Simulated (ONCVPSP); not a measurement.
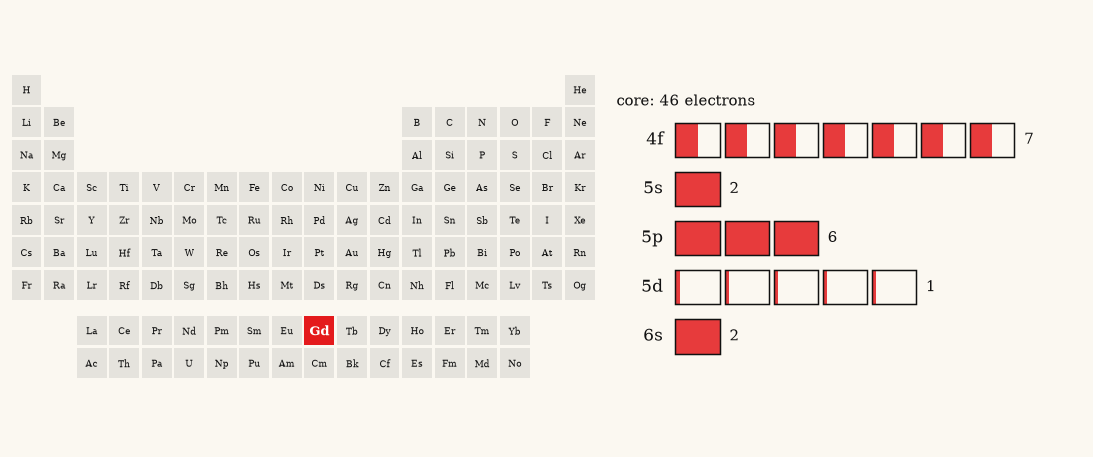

**Figure 1.** Left, the place of gadolinium in the periodic table; right, the valence shells of the reference configuration: a box for each of the 2l + 1 orbitals, shaded by the share of the shell that is filled, with the electron count at the right.

Pseudopotential generation for Gd

Gadolinium (Gd, Z = 64), core [Kr] 4d10, reference valence 4f7 5s2 5p6 5d1 6s2, valence charge 18. Level asked for: ONCV potential, PBE, scalar-relativistic, made with ONCVPSP 4.0.1.

### Input file
```
# ATOM AND REFERENCE CONFIGURATION
# atsym  z   nc   nv     iexc    psfile
  Gd 64.00    9    5        4      upf
#
#   n    l    f
    1    0    2.00
    2    0    2.00
    2    1    6.00
    3    0    2.00
    3    1    6.00
    3    2   10.00
    4    0    2.00
    4    1    6.00
    4    2   10.00
    4    3    7.00
    5    0    2.00
    5    1    6.00
    5    2    1.00
    6    0    2.00
#
# PSEUDOPOTENTIAL AND OPTIMIZATION
# lmax
    3
#
#   l,   rc,      ep,       ncon, nbas, qcut
    0    1.90    0.00    5    8    6.70
    1    1.70    0.00    4    7    5.30
    2    2.80    0.00    3    8    5.10
    3    1.15    0.00    4    8   16.60
#
# LOCAL POTENTIAL
# lloc, lpopt,  rc(5),   dvloc0
    4    5    0.75    0.00
#
# VANDERBILT-KLEINMAN-BYLANDER PROJECTORs
# l, nproj, debl
    0    3    0.60
    1    2    3.50
    2    3    1.60
    3    2    1.20
#
# MODEL CORE CHARGE
# icmod, fcfact, rcfact
    1    0.65    0.00
#
# LOG DERIVATIVE ANALYSIS
# epsh1, epsh2, depsh
   -3.00    5.00    0.02
#
# OUTPUT GRID
# rlmax, drl
    6.00    0.01
#
# TEST CONFIGURATIONS
# ncnf
    4
# nvcnf
#   n    l    f
    5
    4    3    7.00
    5    0    2.00
    5    1    6.00
    5    2    1.00
    6    0    1.00
#
    5
    4    3    7.00
    5    0    2.00
    5    1    6.00
    5    2    1.00
    6    0    0.00
#
    5
    4    3    7.00
    5    0    2.00
    5    1    6.00
    5    2    0.00
    6    0    0.00
#
    5
    4    3    8.00
    5    0    2.00
    5    1    6.00
    5    2    0.00
    6    0    1.00
#
```

Command:
```bash
oncvpsp.x < Gd.dat > Gd.out
```

### Output (extracts)
```
ONCVPSP  (Optimized Norm-Conservinng Vanderbilt PSeudopotential)
scalar-relativistic version 4.0.1

#   n    l    f        energy (Ha)
    1    0    2.00    -1.8413233E+03
    2    0    2.00    -3.0402608E+02
    2    1    6.00    -2.7053147E+02
    3    0    2.00    -6.7400484E+01
    3    1    6.00    -5.7025972E+01
    3    2   10.00    -4.3338484E+01
    4    0    2.00    -1.3576592E+01
    4    1    6.00    -1.0157242E+01
    4    2   10.00    -5.4285288E+00
    4    3    7.00    -3.1960196E-01
    5    0    2.00    -1.8279399E+00
    5    1    6.00    -1.0019534E+00
    5    2    1.00    -9.3085780E-02
    6    0    2.00    -1.5162985E-01

Reference configufation results
  iterations    33
  all-electron total energy (Ha)   -1.12711197D+04

Begin loop to  construct optimized pseudo wave functions
and semi-local pseudopoentials for all angular momenta

   Wellstate for l =  0  n =  7
     eigenvalue =   0.4484
     asymptotic potential =   0.9484
     half-point radius =  6.2433

Calculating optimized projector #   1

 for l=   0

    Fraction of norm inside rc  0.897335
    Optimizing pswf for qcut=   6.69 a_B^-1,  ecut=  22.37 Ha
    Residual kinetic energy error=  3.16D-05 Ha
 ERROR pspot:  first pseudo wave function has node,          program will stop
 ERROR pspot: try changing psp parameters for this l
```

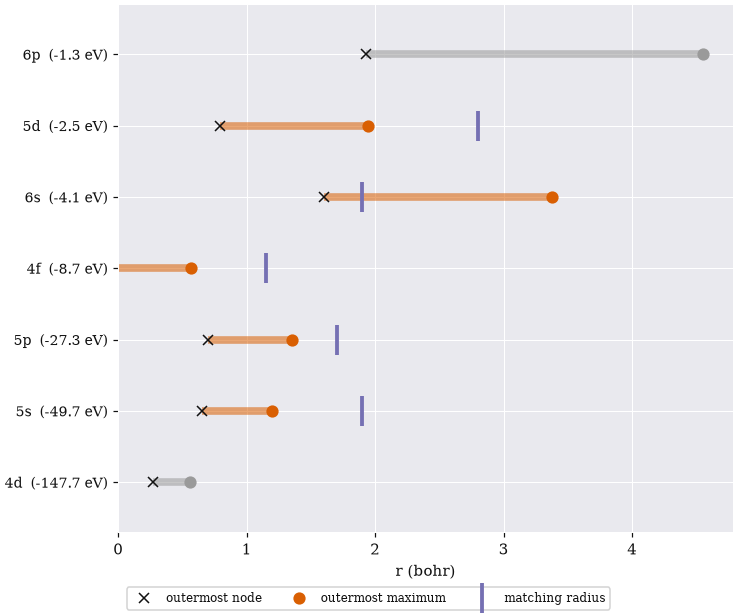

**Figure 2.** Outer shells of the all-electron reference atom: each bar runs from the outermost node (or the nucleus) to the outermost maximum of u(r); the tick is the radius chosen for the pseudo-wave. Shells without a tick have no pseudo-wave of their own. Levels, nodes and maxima are from ld1.x, scalar-relativistic.

- Radii against the shells: 5s: 1.90 bohr, outside the maximum; 5p: 1.70 bohr, outside the maximum; 4f: 1.15 bohr, outside the maximum; 6s: 1.90 bohr, between node and maximum; 5d: 2.80 bohr, outside the maximum.

### Outcome

```
quantity                      value
 outcome        ended with an error
hardware  1 CPU thread, shared host
```

### Diagnosis

The generator stopped with the message “ERROR pspot: first pseudo wave function has node, program will stop”. In words: the optimised pseudo-wave of the first projector has a node, so the radial equation cannot be inverted for a potential. It was at work on the s channel when it stopped.

Cost: the ONCVPSP run behind this lasted 0.37 s of wall time on one thread (processor not recorded).
